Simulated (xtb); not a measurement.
**doublet C4H8BN+: levels of theory compared**

Aim: a comparison of 3 runs (GFN2-xTB, GFN0-xTB, GFN1-xTB) of doublet C4H8BN+. 

The results are computed with xtb 6.7.1.

7 further runs of the same task are left out: 7 set aside as unsound or not needed.

## (1) The structure to begin with

The species is C4H8BN+ (14 atoms), meant as a doublet with charge +1. SMILES of the parent species: `NB[C@H]1[C@H]2C[C@@H]12`. The coordinates come from a GFN2-xTB relaxation. This is one conformer, not always the lowest. That shape belongs to the parent species and isn't relaxed for this state.

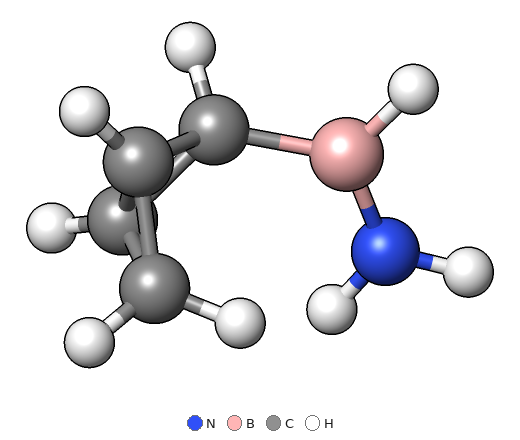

Viewed from a chosen angle; nitrogen blue, boron pink, carbon grey, hydrogen white.

## (2) Energy and forces at GFN2-xTB (run 1)

Contents of detailed.inp:

```
$chrg 1
$spin 1
$end
```

Contents of in.coord:

```
$coord angs
    -1.8095700     0.9883300     0.3495300  N
    -0.8695000     0.4173500     1.1828300  B
     0.0688200    -0.7304900     0.6370200  C
     0.3702300    -0.9614600    -0.8224900  C
     1.0595600     0.3440800    -1.0751300  C
     1.4545300    -0.5165500     0.0801500  C
    -1.9117100     0.7164300    -0.6151500  H
    -2.4620400     1.7026000     0.6271800  H
    -0.8133700     0.7620300     2.3030700  H
    -0.0044100    -1.6528600     1.2200800  H
     0.2406500    -1.8162100    -1.4534500  H
     0.5335400     1.2713100    -0.8821000  H
     1.7413200     0.3981000    -1.9168500  H
     2.4019500    -0.9226700     0.3653100  H
$end
```

Run with:

```sh
$ xtb in.coord --grad -I detailed.inp > xtb.out
```

The program printed:

```text
* xtb version 6.7.1
[...]
          :  # basis functions                  32          :
[...]
          :  # electrons                        31          :
[...]
          :  Hamiltonian                  GFN2-xTB          :
[...]
          :  net charge                          1          :
          :  unpaired electrons                  1          :
[...]
   *** convergence criteria satisfied after 15 iterations ***
[...]
         ::                     SUMMARY                     ::
         :::::::::::::::::::::::::::::::::::::::::::::::::::::
         :: total energy             -16.268234716879 Eh    ::
         :: gradient norm              0.088431681750 Eh/a0 ::
         :: HOMO-LUMO gap              5.215346170803 eV    ::
         ::.................................................::
         :: SCC energy               -16.528078704048 Eh    ::
         :: -> isotropic ES            0.109255291136 Eh    ::
         :: -> anisotropic ES         -0.010210056150 Eh    ::
         :: -> anisotropic XC          0.011659095181 Eh    ::
         :: -> dispersion             -0.006397481829 Eh    ::
         :: repulsion energy           0.259843987169 Eh    ::
         :: add. restraining           0.000000000000 Eh    ::
         :: total charge               1.000000000001 e     ::
         :::::::::::::::::::::::::::::::::::::::::::::::::::::
[...]
        16        1.0000           -0.5848247             -15.9139 (HOMO)
        17                         -0.3931643             -10.6985 (LUMO)
[...]
     #   Z          covCN         q      C6AA      α(0)
     1   7 N        2.561    -0.271    27.023     7.720
     2   5 B        2.677     0.256    17.719     7.075
     3   6 C        3.866    -0.053    21.473     6.589
     4   6 C        3.858     0.031    20.016     6.363
     5   6 C        3.894    -0.060    21.597     6.606
     6   6 C        3.858     0.034    19.966     6.355
     7   1 H        0.860     0.208     1.064     1.616
     8   1 H        0.860     0.224     0.991     1.559
     9   1 H        0.938     0.029     2.595     2.519
    10   1 H        0.924     0.125     1.572     1.961
    11   1 H        0.927     0.113     1.671     2.021
    12   1 H        0.925     0.134     1.502     1.916
    13   1 H        0.925     0.114     1.665     2.018
    14   1 H        0.927     0.114     1.660     2.015
[...]
          | TOTAL ENERGY              -16.268234716879 Eh   |
          | GRADIENT NORM               0.088431681750 Eh/α |
          | HOMO-LUMO GAP               5.215346170803 eV   |
           -------------------------------------------------
[...]
```

Standard error:

```text
normal termination of xtb
```

Run time: 0.034 s. Hardware: 1 thread of Intel Xeon Platinum 8488C (Sapphire Rapids), shared host.

## (3) Energy and forces at GFN0-xTB (run 2)

Contents of input.inp:

```
$chrg 1
$spin 1
$end
```

Contents of mol.xyz:

```xyz
14

N     -1.80957     0.98833     0.34953
B     -0.86950     0.41735     1.18283
C      0.06882    -0.73049     0.63702
C      0.37023    -0.96146    -0.82249
C      1.05956     0.34408    -1.07513
C      1.45453    -0.51655     0.08015
H     -1.91171     0.71643    -0.61515
H     -2.46204     1.70260     0.62718
H     -0.81337     0.76203     2.30307
H     -0.00441    -1.65286     1.22008
H      0.24065    -1.81621    -1.45345
H      0.53354     1.27131    -0.88210
H      1.74132     0.39810    -1.91685
H      2.40195    -0.92267     0.36531
```

Run with:

```sh
$ xtb --grad -I input.inp --json --gfn 0 -- mol.xyz > xtb.out
```

The program printed:

```text
* xtb version 6.7.1
[...]
          :  # basis functions                  40          :
[...]
          :  # electrons                        31          :
[...]
 Zeroth order Hamiltonian       ...        0 min,  0.000 sec ( 10.224%)
[...]
         ::                     SUMMARY                     ::
         :::::::::::::::::::::::::::::::::::::::::::::::::::::
         :: total energy             -15.348392380864 Eh    ::
         :: gradient norm              0.087875589075 Eh/a0 ::
         :: HOMO-LUMO gap              5.115579576352 eV    ::
         ::.................................................::
         :: H0 energy                -16.891196544356 Eh    ::
         :: repulsion energy           0.278717969145 Eh    ::
         :: electrostat energy         1.287814552213 Eh    ::
         :: -> Gsolv                   0.000000000000 Eh    ::
         ::    -> Gsasa                0.000000000000 Eh    ::
         ::    -> Gshift               0.000000000000 Eh    ::
         :: dispersion energy         -0.003279563659 Eh    ::
         :: short-range corr.         -0.020448794207 Eh    ::
         :: add. restraining           0.000000000000 Eh    ::
         :: total charge               1.000000000000 e     ::
         :::::::::::::::::::::::::::::::::::::::::::::::::::::
[...]
        16        1.0000           -0.4135100             -11.2522 (HOMO)
        17                         -0.2255159              -6.1366 (LUMO)
[...]
     #   Z          covCN         q      C6AA      α(0)
     1   7 N        2.561    -1.003    50.837    10.673
     2   5 B        2.677     0.107    33.832     9.519
     3   6 C        3.866     0.058    21.929     6.742
     4   6 C        3.858    -0.026    23.509     6.981
     5   6 C        3.894    -0.156    26.257     7.375
     6   6 C        3.858    -0.032    23.639     7.000
     7   1 H        0.860     0.454     0.392     0.981
     8   1 H        0.860     0.490     0.345     0.920
     9   1 H        0.938     0.215     1.026     1.584
    10   1 H        0.924     0.141     1.457     1.888
    11   1 H        0.927     0.174     1.241     1.742
    12   1 H        0.925     0.203     1.085     1.629
    13   1 H        0.925     0.198     1.111     1.649
    14   1 H        0.927     0.177     1.222     1.729
[...]
          | TOTAL ENERGY              -15.348392380864 Eh   |
          | GRADIENT NORM               0.087875589075 Eh/α |
          | HOMO-LUMO GAP               5.115579576352 eV   |
           -------------------------------------------------
[...]
```

Standard error:

```text
normal termination of xtb
```

It took 0.029 s on 1 thread of Intel Xeon Platinum 8488C (Sapphire Rapids), shared host.

## (4) Energy and gradient at GFN1-xTB (run 3)

Contents of input.xyz:

```xyz
14

N     -1.809570     0.988330     0.349530
B     -0.869500     0.417350     1.182830
C      0.068820    -0.730490     0.637020
C      0.370230    -0.961460    -0.822490
C      1.059560     0.344080    -1.075130
C      1.454530    -0.516550     0.080150
H     -1.911710     0.716430    -0.615150
H     -2.462040     1.702600     0.627180
H     -0.813370     0.762030     2.303070
H     -0.004410    -1.652860     1.220080
H      0.240650    -1.816210    -1.453450
H      0.533540     1.271310    -0.882100
H      1.741320     0.398100    -1.916850
H      2.401950    -0.922670     0.365310
```

Run with:

```sh
$ xtb input.xyz --grad --gfn 1 -c 1 --uhf 1 --json > input.out
```

The program printed:

```text
* xtb version 6.7.1
[...]
          :  # basis functions                  40          :
[...]
          :  # electrons                        31          :
[...]
          :  Hamiltonian                  GFN1-xTB          :
[...]
          :  net charge                          1          :
          :  unpaired electrons                  1          :
[...]
   *** convergence criteria satisfied after 11 iterations ***
[...]
         ::                     SUMMARY                     ::
         :::::::::::::::::::::::::::::::::::::::::::::::::::::
         :: total energy             -16.822200920201 Eh    ::
         :: gradient norm              0.086759044946 Eh/a0 ::
         :: HOMO-LUMO gap              5.505077664644 eV    ::
         ::.................................................::
         :: SCC energy               -17.079776726226 Eh    ::
         :: -> electrostatic           0.111974582770 Eh    ::
         :: repulsion energy           0.262333181483 Eh    ::
         :: dispersion energy         -0.004757375458 Eh    ::
         :: halogen bond corr.         0.000000000000 Eh    ::
         :: add. restraining           0.000000000000 Eh    ::
         :: total charge               1.000000000001 e     ::
         :::::::::::::::::::::::::::::::::::::::::::::::::::::
[...]
        16        1.0001           -0.6222264             -16.9316 (HOMO)
        17                         -0.4199185             -11.4266 (LUMO)
[...]
     #   Z sym  total        # sym  WBO       # sym  WBO       # sym  WBO
 ---------------------------------------------------------------------------
     1   7 N    3.364 --     2 B    1.479     7 H    0.915     8 H    0.893
     2   5 B    3.362 --     1 N    1.479     9 H    0.878     3 C    0.819
     3   6 C    3.901 --     6 C    1.042     4 C    1.024    10 H    0.932
                             2 B    0.819
     4   6 C    3.842 --     3 C    1.024     5 C    1.005    11 H    0.962
                             6 C    0.711
     5   6 C    3.943 --     4 C    1.005     6 C    0.988    13 H    0.963
                            12 H    0.926
     6   6 C    3.859 --     3 C    1.042     5 C    0.988    14 H    0.962
                             4 C    0.711
     7   1 H    0.946 --     1 N    0.915
     8   1 H    0.931 --     1 N    0.893
     9   1 H    0.992 --     2 B    0.878
[...]
          | TOTAL ENERGY              -16.822200920201 Eh   |
          | GRADIENT NORM               0.086759044946 Eh/α |
          | HOMO-LUMO GAP               5.505077664644 eV   |
           -------------------------------------------------
[...]
```

Standard error:

```text
normal termination of xtb
```

Run time: 0.038 s. Hardware: 1 thread of Intel Xeon Platinum 8488C (Sapphire Rapids), shared host.

## (5) The series

| run | level | energy (Eh) | HOMO energy (eV) | LUMO energy (eV) | dispersion energy (kJ/mol) | wall time |
| --- | --- | --- | --- | --- | --- | --- |
| 1 | GFN2-xTB | -16.268235 | -15.91 | -10.70 | -16.80 | 0.034 s |
| 2 | GFN0-xTB | -15.348392 | -11.25 | -6.14 | -8.61 | 0.029 s |
| 3 | GFN1-xTB | -16.822201 | -16.93 | -11.43 | -12.49 | 0.038 s |

## (6) Outcome

```
                          quantity          value
               run 3: total energy   -16.82220 Eh
run 3: HOMO energy (partly filled)      -16.93 eV
                run 3: LUMO energy      -11.43 eV
          run 3: dispersion energy  -12.49 kJ/mol
   run 3: largest force on an atom     2.551 eV/Å
```

**Reading.** Force-field and semi-empirical energies have zeros of their own, so their totals don't compare. All runs together took 0.1 s, the longest 0.038 s.
